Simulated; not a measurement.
## Cr2C(OH)2 MXene monolayer in a perpendicular field

Aim: how the Cr2C(OH)2 MXene monolayer screens a field along its normal, and what the field does to its bands. A positive field points along +c.

Method: plane-wave DFT, PBEsol+U-D3(BJ), built-in PAW.

In doubt: warnings of the run leave room for a lower electronic state, so energies may not be the lowest and differences between runs may mislead.

### Step 1. Set-up

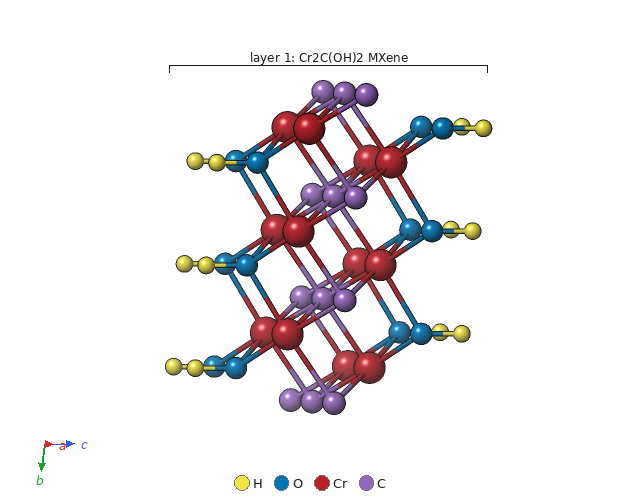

The cell as given, from the side, with the c axis across the page (hydrogen yellow, oxygen blue, chromium red, carbon purple). 2×3×1 cells are drawn. Some periodic images of atoms are drawn too.

The cell holds 7 atoms: 2 H, 2 O, 2 Cr and 1 C. Its edges and angles: a = 2.836 Å, b = 2.836 Å, c = 24.169 Å, α = 90.0°, β = 90.0°, γ = 120.0°. Vacuum lies along c.

As a file:

```cif
data_structure
_symmetry_space_group_name_H-M 'P 1'
_symmetry_Int_Tables_number 1
_cell_length_a 2.8360
_cell_length_b 2.8360
_cell_length_c 24.1688
_cell_angle_alpha 90.000
_cell_angle_beta 90.000
_cell_angle_gamma 120.000
_cell_volume 168.34
loop_
_atom_site_label
_atom_site_type_symbol
_atom_site_fract_x
_atom_site_fract_y
_atom_site_fract_z
_atom_site_occupancy
H1 H 0.33333 0.66667 0.37238 1
O2 O 0.33333 0.66667 0.41293 1
Cr3 Cr 0.66667 0.33333 0.45370 1
C4 C 0.00000 0.00000 0.50000 1
Cr5 Cr 0.33333 0.66667 0.54630 1
O6 O 0.66667 0.33333 0.58707 1
H7 H 0.66667 0.33333 0.62762 1
```

### Step 2. Relaxing the slab

The starting cell is a guess, so the in-plane lattice and the atoms are relaxed first, with the slab cut off from its images along the normal. The program lengthens the vector along the normal by itself, so c and the volume that it reports differ from the typed ones.

input.yaml reads:

```yaml
crystal:
  lattice:
    - [2.835976, 0.0, 0.0]
    - [-1.417988, 2.4560272605, 0.0]
    - [0.0, 0.0, 24.168788849]
  atoms:
    - { symbol: H, position: [0.3333333333, 0.6666666667, 0.3723810927] }
    - { symbol: O, position: [0.3333333333, 0.6666666667, 0.4129292561] }
    - { symbol: Cr, position: [0.6666666667, 0.3333333333, 0.4537005938], spin: 2.0 }
    - { symbol: C, position: [0.0, 0.0, 0.5] }
    - { symbol: Cr, position: [0.3333333333, 0.6666666667, 0.5462994062], spin: 2.0 }
    - { symbol: O, position: [0.6666666667, 0.3333333333, 0.5870707439] }
    - { symbol: H, position: [0.6666666667, 0.3333333333, 0.6276189073] }
  periodic: [true, true, false]
magnetization:
  spin_polarized: true
kpoints:
  mp_grid: { grid: [12, 12, 1] }
hamiltonian:
  xc: pbesol
  dispersion: d3bj
  hubbard: { sites: [{ species: Cr, l: d, u_eff: 3.0 }] }
scf:
  occupations: { method: fermi_dirac, width: 0.05 }
  convergence: { dr2_threshold: 1.0e-09 }
relax:
  f_tol: 0.004
  max_steps: 90
  cell: {}
output:
  write_potential: true
  write_density: true
  volumetric_format: npy
```

Command:

```console
$ dft run input.yaml --threads 4 --pin off --max-ram 6144MiB --backend cpu --events-out ev --progress --plain --runs-dir out
```

Numbers of over 12 decimals in the logs are rounded to 6 here.

The log of the run:

```text
Warning: crystal.periodic: the lattice vector that does not repeat stood 0.000° off the slab's normal, 24.169 Å along it as the deck builds it. The run solves the slab on a vector along the normal, 36.138 Å long, with every atom where it was (on the deck's vector they left 18.00 Å outside them, and the widest stretch free of ions among them is 1.12 Å). A fractional position that the run reports is one of the run's ce [...]
Warning: relax.cell: scf.convergence.dr2_threshold = 1e-9 eV is looser than the 2.67758373363e-10 eV advised for a relaxation that steers and ends on the stress (1e-10 eV for each atom of the cell: 7, times the square of relax.cell.stress_2d_tol = 0.05 N/m over 16.2 Å (the atoms' height at the walk's start and 5 Å past either face), 3.092e-2 GPa, over a crystal's default 0.05). What an SCF threshold leaves in a stress goes as its square root, and in the free energy as the threshold itself, and one threshold admits the most on a small cell: [figures from the program's tests cut] Set scf.convergence.dr2_threshold to 2.67758373363e-10 eV or tighter. [rest of the remark cut]
crystal.periodic: the lattice vector that does not repeat stood 0.000° off the slab's normal, 24.169 Å along it as the deck builds it. The run solves the slab on a vector along the normal, 36.138 Å long, with every atom where it was (on the deck's vector they left 18.00 Å outside them, and the widest stretch free of ions among them is 1.12 Å). A fractional position that the run reports is one of the run's cell, which [...]
H: projections on atomic orbitals take those of the free atom 1s1, of charge +0.00 (hamiltonian.pseudopotentials.projection_atoms); the dataset's partial waves leave at most 1.2e-11 of an orbital's norm unspanned inside its sphere
O: projections on atomic orbitals take those of the free atom [He] 2s2 2p4, of charge +0.00 (hamiltonian.pseudopotentials.projection_atoms); the dataset's partial waves leave at most 1.9e-8 of an orbital's norm unspanned inside its sphere
Cr: projections on atomic orbitals take those of the free atom [Ne] 3s2 3p6 3d5 4s1, of charge +0.00 (hamiltonian.pseudopotentials.projection_atoms); the dataset's partial waves leave at most 7.0e-7 of an orbital's norm unspanned inside its sphere
C: projections on atomic orbitals take those of the free atom [He] 2s2 2p2, of charge +0.00 (hamiltonian.pseudopotentials.projection_atoms); the dataset's partial waves leave at most 3.7e-9 of an orbital's norm unspanned inside its sphere
Engine: dft, x86_64-unknown-linux-gnu
Pseudopotentials: kind: paw
Pseudopotential: H, paw, valence charge 1, recommended cutoff 420 eV (normal), H.paw
Pseudopotential: O, paw, valence charge 6, recommended cutoff 420 eV (normal), O.paw
Pseudopotential: Cr, paw, valence charge 14, recommended cutoff 420 eV (normal), Cr.paw
Pseudopotential: C, paw, valence charge 4, recommended cutoff 420 eV (normal), C.paw
Functional definition: PBEsol
  exchange = pbesol_x
  correlation = pbesol_c
Crystal: 7 atoms, lattice volume = 251.707 Å³
Basis set: ecut = 420 eV, 4957 PW (Γ), exchange–correlation on 40×40×486 points (8 copies of the dense FFT grid, shifted against one another)
Bands: 32, of which v1, the nominal top of the filled ones, is band 23 counted from 1 (22 counted from 0)
Symmetry: 12 space group operations
Space group: P-3m1 (ITA 164), of the structure as read, at distance tolerance 6.3e-5 Å
Magnetic group: BNS 164.85 (UNI 1315), of the structure as read, at distance tolerance 6.3e-5 Å
k-points: 19 of 144
Non-local potential: H, projectors of the file, l = 0: 2, l = 1: 1
Non-local potential: O, projectors of the file, l = 0: 2, l = 1: 2, l = 2: 1
Non-local potential: Cr, projectors of the file, l = 0: 3, l = 1: 2, l = 2: 3, l = 3: 1
Non-local potential: C, projectors of the file, l = 0: 2, l = 1: 2, l = 2: 1
PAW form: soft (Blöchl's): semilocal exchange-correlation on the pseudo side does not see the compensation charge
PAW frozen core: O, regenerated for the run's functional, and the local potential with it (the file was generated under x = pbe(κ = 0.804, μ = 0.219515), c = pbe(β = 0.066725))
PAW frozen core: Cr, regenerated for the run's functional, and the local potential with it (the file was generated under x = pbe(κ = 0.804, μ = 0.219515), c = pbe(β = 0.066725))
PAW frozen core: C, regenerated for the run's functional, and the local potential with it (the file was generated under x = pbe(κ = 0.804, μ = 0.219515), c = pbe(β = 0.066725))
PAW one-centre angular grid: H, 110 points (default); XC on 64 Gauss nodes
PAW one-centre angular grid: O, 110 points (default); XC on 64 Gauss nodes
PAW one-centre angular grid: Cr, 590 points (default); XC on 64 Gauss nodes
PAW one-centre angular grid: C, 110 points (default); XC on 64 Gauss nodes
Initial density: superposition of atomic densities (neutral atoms: chi_scale 0, normalization atom)
Starting moments: Σ|m| = 4 μB on 2 of 7 sites
Initial wavefunctions: pseudopotential atomic-orbital guess
Functional: x = pbesol(κ = 0.804, μ = 0.123457), c = pbesol(β = 0.046)
SCF iter   1: F=—  HF=-8101.988492 eV  |F-HF|=—  |Δ(HF+E_count)|=         —  Δρ=6.49e-2 (↑5.83e-2 ↓6.49e-2)  dr2=4.83e1  dr2_m=1.46e-1  M=3.889 μB ∫|m|=3.962 μB  β_m=1.00  ethr=3.10e-3  ⟨swp⟩=15.9  Hψ=10061  notcnv=0  defer=3
preconditioner: auto → none  [metal: Δε(μ)=0.014 eV  Ē_g=13.544 eV  σ=0.050 eV  W_gap=0.07  n_scr=22 (ndim 8)  ℏωp=12.8 eV  f_vac=0.760  D(μ)=6.40/eV (n_scr^D=24)  sad-step TF]
SCF iter   2: F=—  HF=-8094.133224 eV  |F-HF|=—  |Δ(HF+E_count)|=    7.86e0  Δρ=2.86e-2 (↑2.30e-2 ↓2.86e-2)  dr2=1.06e1  dr2_m=7.19e-1  M=4.663 μB ∫|m|=4.878 μB  β_m=1.00  ethr=3.10e-3  ⟨swp⟩=4.9  Hψ=3864  notcnv=0  defer=77
SCF iter   3: F=—  HF=-8092.810701 eV  |F-HF|=—  |Δ(HF+E_count)|=    1.32e0  Δρ=1.88e-2 (↑1.88e-2 ↓1.25e-2)  dr2=1.31e1  dr2_m=5.35e-2  M=4.283 μB ∫|m|=4.823 μB  β_m=0.30  ethr=3.10e-3  ⟨swp⟩=4.6  Hψ=3429  notcnv=0  defer=76
SCF iter   4: F=—  HF=-8092.632276 eV  |F-HF|=—  |Δ(HF+E_count)|=   1.78e-1  Δρ=1.74e-2 (↑1.74e-2 ↓9.22e-3)  dr2=2.62e0  dr2_m=2.22e-1  M=5.199 μB ∫|m|=5.447 μB  β_m=1.00  ethr=3.10e-3  ⟨swp⟩=3.8  Hψ=2681  notcnv=0  defer=76
SCF iter   5: F=—  HF=-8092.478459 eV  |F-HF|=—  |Δ(HF+E_count)|=   1.54e-1  Δρ=1.33e-2 (↑1.33e-2 ↓3.83e-3)  dr2=4.11e0  dr2_m=7.72e-2  M=4.744 μB ∫|m|=5.231 μB  β_m=0.30  ethr=3.10e-3  ⟨swp⟩=4.2  Hψ=2819  notcnv=0  defer=88
[...]
Mixer restart at iter 5: flushing history
spin-set hold released at iteration 5 (site moments contracting): the magnetisation degrees of freedom join the quasi-Newton model from the next iteration; the mixer history was flushed
[...]
SCF iter   7: F=—  HF=-8094.242797 eV  |F-HF|=—  |Δ(HF+E_count)|=   1.43e-1  Δρ=2.34e-3 (↑2.34e-3 ↓1.29e-3)  dr2=2.60e-1  dr2_m=1.86e-3  M=5.969 μB ∫|m|=6.735 μB  β_m=0.48  ethr=1.62e-4  ⟨swp⟩=5.3  Hψ=2904  notcnv=0  defer=82
SCF iter   8: F=—  HF=-8094.284232 eV  |F-HF|=—  |Δ(HF+E_count)|=   4.14e-2  Δρ=1.72e-3 (↑1.72e-3 ↓3.28e-4)  dr2=2.79e-2  dr2_m=1.72e-3  M=6.000 μB ∫|m|=6.742 μB  β_m=0.42  ethr=1.62e-4  ⟨swp⟩=4.6  Hψ=2825  notcnv=0  defer=65
SCF iter   9: F=—  HF=-8094.280870 eV  |F-HF|=—  |Δ(HF+E_count)|=   3.36e-3  Δρ=6.35e-4 (↑6.35e-4 ↓4.05e-4)  dr2=7.95e-3  dr2_m=4.01e-4  M=5.999 μB ∫|m|=6.736 μB  β_m=0.42  ethr=6.06e-5  ⟨swp⟩=2.8  Hψ=1980  notcnv=0  defer=73
SCF iter  10: F=—  HF=-8094.280139 eV  |F-HF|=—  |Δ(HF+E_count)|=   7.31e-4  Δρ=2.84e-4 (↑2.84e-4 ↓1.52e-4)  dr2=3.35e-4  dr2_m=1.08e-4  M=5.998 μB ∫|m|=6.737 μB  β_m=0.64  ethr=1.73e-5  ⟨swp⟩=2.5  Hψ=1648  notcnv=0  defer=73
SCF iter  11: F=—  HF=-8094.280513 eV  |F-HF|=—  |Δ(HF+E_count)|=   3.74e-4  Δρ=1.87e-4 (↑1.87e-4 ↓8.79e-5)  dr2=4.94e-4  dr2_m=2.35e-5  M=5.998 μB ∫|m|=6.733 μB  β_m=0.56  ethr=7.29e-7  ⟨swp⟩=3.3  Hψ=2426  notcnv=0  defer=73
SCF iter  12: F=—  HF=-8094.280468 eV  |F-HF|=—  |Δ(HF+E_count)|=   4.49e-5  Δρ=1.24e-4 (↑1.24e-4 ↓4.24e-5)  dr2=1.15e-4  dr2_m=1.43e-5  M=5.998 μB ∫|m|=6.731 μB  β_m=0.67  ethr=7.29e-7  ⟨swp⟩=2.3  Hψ=1581  notcnv=0  defer=73
SCF iter  13: F=—  HF=-8094.280467 eV  |F-HF|=—  |Δ(HF+E_count)|=   9.69e-7  Δρ=6.07e-5 (↑6.07e-5 ↓2.49e-5)  dr2=9.89e-6  dr2_m=3.88e-6  M=5.999 μB ∫|m|=6.728 μB  β_m=0.70  ethr=2.50e-7  ⟨swp⟩=2.6  Hψ=1768  notcnv=0  defer=73
SCF iter  14: F=—  HF=-8094.280469 eV  |F-HF|=—  |Δ(HF+E_count)|=   2.48e-6  Δρ=1.65e-5 (↑1.65e-5 ↓5.03e-6)  dr2=7.62e-6  dr2_m=1.93e-7  M=5.999 μB ∫|m|=6.727 μB  β_m=0.72  ethr=2.15e-8  ⟨swp⟩=3.2  Hψ=2366  notcnv=0  defer=73
SCF iter  15: F=—  HF=-8094.280469 eV  |F-HF|=—  |Δ(HF+E_count)|=   7.51e-7  Δρ=3.62e-6 (↑3.62e-6 ↓3.33e-6)  dr2=1.06e-7  dr2_m=2.77e-8  M=5.999 μB ∫|m|=6.726 μB  β_m=0.84  ethr=1.66e-8  ⟨swp⟩=1.6  Hψ=1333  notcnv=0  defer=73
SCF iter  16: F=—  HF=-8094.280469 eV  |F-HF|=—  |Δ(HF+E_count)|=   8.06e-8  Δρ=2.19e-6 (↑2.19e-6 ↓6.46e-7)  dr2=1.48e-8  dr2_m=4.20e-9  M=5.999 μB ∫|m|=6.726 μB  β_m=0.91  ethr=2.31e-10  ⟨swp⟩=3.2  Hψ=2258  notcnv=0  defer=73
SCF iter  17: F=—  HF=-8094.280469 eV  |F-HF|=—  |Δ(HF+E_count)|=   4.97e-9  Δρ=1.10e-6 (↑1.10e-6 ↓7.48e-7)  dr2=2.15e-8  dr2_m=4.91e-10  M=5.999 μB ∫|m|=6.726 μB  β_m=0.76  ethr=3.23e-11  ⟨swp⟩=3.3  Hψ=2450  notcnv=0  defer=73
SCF iter  18: F=—  HF=-8094.280469 eV  |F-HF|=—  |Δ(HF+E_count)|=   2.21e-9  Δρ=4.26e-7 (↑4.26e-7 ↓2.61e-7)  dr2=4.36e-9  dr2_m=1.14e-10  M=5.999 μB ∫|m|=6.726 μB  β_m=0.84  ethr=3.23e-11  ⟨swp⟩=1.9  Hψ=1425  notcnv=0  defer=73
SCF iter  19: F=-8094.280469 eV  HF=-8094.280469 eV  |F-HF|=4.59e-10  |Δ(HF+E_count)|=  2.26e-10  Δρ=2.14e-7 (↑2.14e-7 ↓2.09e-7)  dr2=5.70e-10  dr2_m=1.40e-11  M=5.999 μB ∫|m|=6.726 μB  ethr=2.17e-12  ⟨swp⟩=1.9  Hψ=3343  notcnv=0
SCF 1 converged in 19 iterations: F = -8094.280469 eV  dr2 = 5.70e-10
a single-point calculation of the run's input, under the relaxation's own `scf.mixing.negative_modes` where the relaxation goes by `scf.lower_state_search: light` itself or types `scf.max_iter`, was made at the relaxed geometry, from the atoms, in 19 SCF iterations in all. It converged +0.0 meV from the relaxation's final energy, with moments (0.00, -0.01, 2.63, -0.30, 2.63, -0.01, 0.00 Bohr magnetons, atom by atom), which does not count as lower, and the relaxation's result stands. No further magnetic order was relaxed to its end, and one can end lower (see `relax.adjacent_minimum`). Of at least 1 other set(s) of starting moments it isn't known whether they lead lower.
SCF converged after 15 iterations
an eigenvalue changed by more than its tolerance at an iteration that met the thresholds in force, so the SCF went on 2 times, its first undamped step at iteration 13: the last check found none over its tolerance
Magnetization: 5.9985 μB (25.9993 up, 20.0007 down)
Absolute magnetization: 6.7265 μB (∫|ρ↑−ρ↓|, with the PAW one-centre terms)
Spin contamination: 0.1760 ħ² per cell (⟨S²⟩ above its minimum at these occupations)
Per-site moments (μB) at R_I (Å): [(0.00424926, 0.400275), (-0.00716166, 0.400275), (2.627235, 0.864560), (-0.302495, 0.870329), (2.627235, 0.864560), (-0.00716166, 0.400275), (0.00424926, 0.400275)]
Free energy (F): -8094.280469 eV
Harris-Foulkes:  -8094.280469 eV  (|F-HF|=2.92e-10)
Internal energy: -8094.274770 eV  (E = F + TS)
E sigma→0 (E₀):  -8094.277619 eV
Entropy (-TS):   -0.005699 eV (-0.814 meV/atom)
Fermi energy:    -1.561202 eV
--- Per-component energies (eV) ---
  E_band       = -1085.895654
  E_kinetic    = 1148.894204
  E_local      = -172361.090581  (includes V_loc(G=0)·N_el)
  E_nonlocal   = 294.854252
  E_hartree    = 85509.860079
  E_xc         = -484.679320
  E_vxc        = -619.575330  (∫ρ·V_xc dr)
  E_hubbard    = 3.508044  (on-site DFT+U / exact-exchange correction)
  E_vhub       = -6.819470  (the Hubbard potential's part of the band-sum identity)
  E_paw        = -2740.201351  (= ΣΔE_a)
  E_vpaw       = -561.884254  (= ΣTr[D̂ρ^β])
  E_aug_tail   = 0.003141  (compensation charges beyond the density's cutoff)
  E_ewald      = 80534.846241
  E_disp       = -0.681154  (pairwise vdW)
  E_core_change = 0.411675  (= ΣΔE_core)
  E_smearing   = -0.005699  (= −TS)
  E_closure    = 0.000000  (closes the sum)
  Σ components = -8094.280469   (vs F -8094.280469, Δ=0.00e0)
--- Forces (eV/Å), atoms counted from 1 ---
  atom   1  H      0.00000000     0.00000000     0.00080658
  atom   2  O      0.00000000     0.00000000    -0.00076029
  atom   3  Cr     0.00000000    -0.00000000     0.00000714
  atom   4  C      0.00000000     0.00000000     0.00000000
  atom   5  Cr     0.00000000     0.00000000    -0.00000714
  atom   6  O      0.00000000    -0.00000000     0.00076029
  atom   7  H      0.00000000    -0.00000000    -0.00080658
  max |Σ_I F_I| component: 9.25e-18 eV/Å
--- 2D stress c σ (N/m, compression-positive) ---
        0.023774       0.000000       0.000000
       -0.000000       0.023774       0.000000
        0.000000       0.000000       0.000000
  P = ½ c Tr σ = 0.0238 N/m
--- Band table (eV; the first three rows and the last of 38) ---
  k-point 0 ↑: bands = [... 19 lower, -4.6257, -4.5530, -4.0886, -4.0886, -2.8380, -2.8380, -1.9822, -1.5767, ... 5 higher]
  k-point 1 ↑: bands = [... 19 lower, -4.7602, -4.6491, -4.0591, -3.9978, -2.8352, -2.7370, -1.8331, -1.4489, ... 5 higher]
  k-point 2 ↑: bands = [... 19 lower, -4.9891, -4.8211, -3.9938, -3.8653, -2.7356, -2.5628, -1.7412, -1.3855, ... 5 higher]
  k-point 18 ↓: bands = [... 19 lower, -3.9687, 1.3177, 1.3177, 1.3782, 2.1249, 2.1249, 2.4296, 2.9786, ... 5 higher]
  the weakly bound empty levels are not read free of the cell's end (hubbard_term)
--- Relaxed structure (9 steps of the walk, 9 accepted, 2 SCFs on fresh bases) ---
  F+E_penalty+E_count = -8094.28046872 eV   max|allowed force component| = 8.066e-4 eV/Å   (the final SCF, on the basis selected at the relaxed cell)
  cell:  # Å, volume = 291.8980 Å³
    - [3.054012, 0, 0.0]
    - [-1.527006, 2.644852, 0.0]
    - [0.0, 0.0, 36.137578]
  atoms:
    - { symbol: H, position: [0.333333, 0.666667, 0.244130] }
    - { symbol: O, position: [0.333333, 0.666667, 0.270982] }
    - { symbol: Cr, position: [0.666667, 0.333333, 0.302336] }
    - { symbol: C, position: [0, 0, 0.334400] }
    - { symbol: Cr, position: [0.333333, 0.666667, 0.366464] }
    - { symbol: O, position: [0.666667, 0.333333, 0.397818] }
    - { symbol: H, position: [0.666667, 0.333333, 0.424670] }
```

Run time: 3.1 min. Hardware: 4 threads of AMD EPYC 7R43, shared host; peak memory 1 GiB; 11 min of CPU time.

Relaxation path:

```
step  energy less that of the first step (eV)  largest force component (eV/Å)  volume (Å³)
   1                                   0.0000                          3.5472       251.71
   2                                  -1.1451                          2.0292       266.82
   3                                  -1.5595                          0.6479       284.17
   4                                  -1.5874                          0.1484       286.59
   5                                  -1.5884                          0.0677       286.85
   6                                  -1.5886                          0.0021       286.99
  7*                                  -1.6723                          0.0069       286.99
   8                                  -1.6761                          0.0414       290.48
   9                                  -1.6748                          0.0210       292.25
  10                                  -1.6752                          0.0001       291.90
 11*                                  -1.6803                          0.0008       291.90
 11*                                  -1.6803                          0.0008       291.90
```

Relaxation steps marked * repeat the geometry before them on a plane-wave basis chosen anew for their cell, so energy and pressure can jump there.

Forces are held to the 12 operations that the run works with; a distortion that breaks them can't arise in this run.

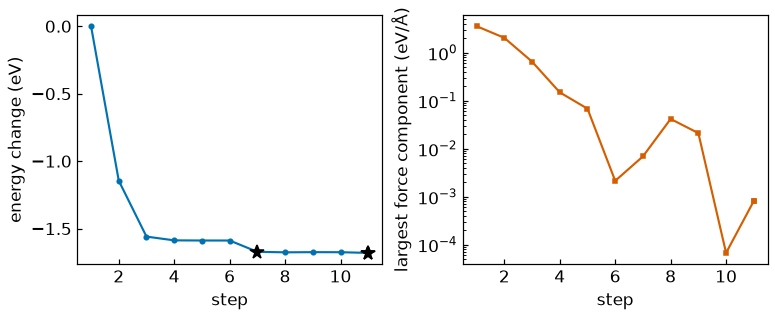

Energy and largest force along the relaxation. Stars mark steps on a basis chosen anew.

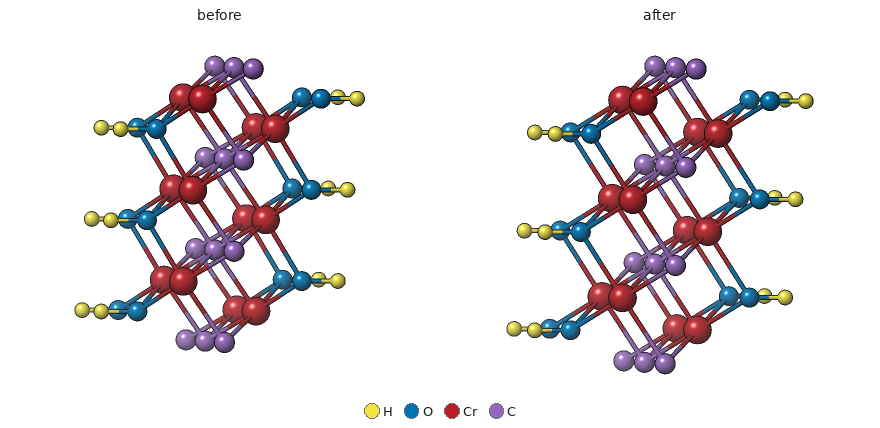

Before and after, at one scale.

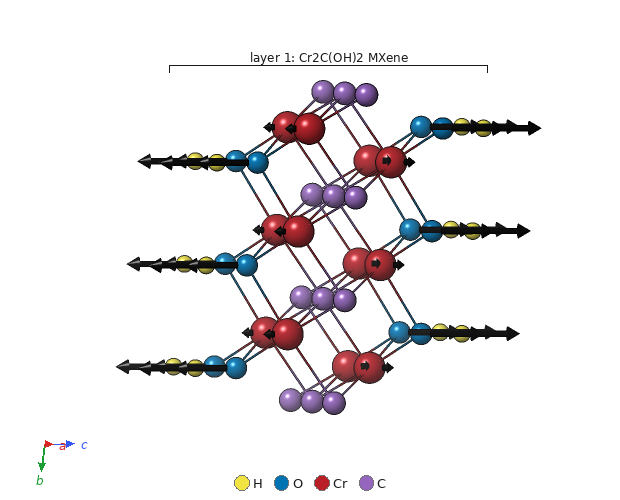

Displacements in the relaxation, exaggerated, measured against the changing cell; the longest in the cell stands for 0.19 Å. 2×3×1 cells are drawn. Some periodic images of atoms are drawn too.

```
cell as run  before  after  change
      a (Å)   2.836  3.054  +7.7 %
      b (Å)   2.836  3.054  +7.7 %
```

The atoms that moved most (Å, along periodic axes as changes of fractional coordinates times the final cell, across vacuum about the mean position):

```
atom     dx     dy      dz  length
  O6  0.000  0.000   0.187   0.187
  O2  0.000  0.000  -0.187   0.187
  H7  0.000  0.000   0.178   0.178
  H1  0.000  0.000  -0.178   0.178
 Cr3  0.000  0.000  -0.040   0.040
 Cr5  0.000  0.000   0.040   0.040
```

This step gave:

```yaml
energy_at_zero_smearing: -8094.2776 eV
total_moment: 5.999 μB
site_moments: 0.004249, -0.007162, 2.627, -0.3025, 2.627, -0.007162, 0.004249 μB
```

Site moment by atom:

```
atom  site moment (μB)
  H1              0.00
  O2             -0.01
 Cr3              2.63
  C4             -0.30
 Cr5              2.63
  O6             -0.01
  H7              0.00
```

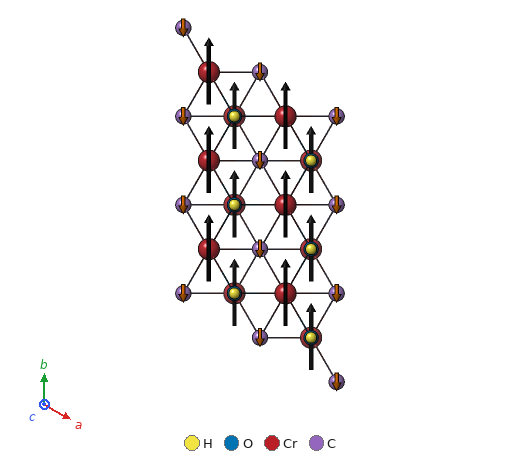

Site moment as arrows, the longest 2.63 μB. Up and down stand for the sign. Arrows give size and sign along the axis of quantisation, drawn up and down the page. Each arrow also spans its atom, so small moments look longer than they are. The two directions have two colours. 2×3×1 cells are drawn. Some periodic images of atoms are drawn too.

The lattice constant a goes from 2.836 to 3.054 Å.

[end of part 1 of 3]

[Logs are printed without paths, hosts, clocks, repeated set-up lines and the standing remarks that a program may print on its own settings, such as how far it seeks lower states.]

[Hosts, paths, dates, database ids (printed as entryN), source tags and the programs' standing remarks are cut or masked in the printed files.]

[Maps of the electrostatic potential energy from the program leave out the sawtooth potential of an applied field or a dipole correction, so their vacuum need not be flat; planar profiles and work functions include it.]
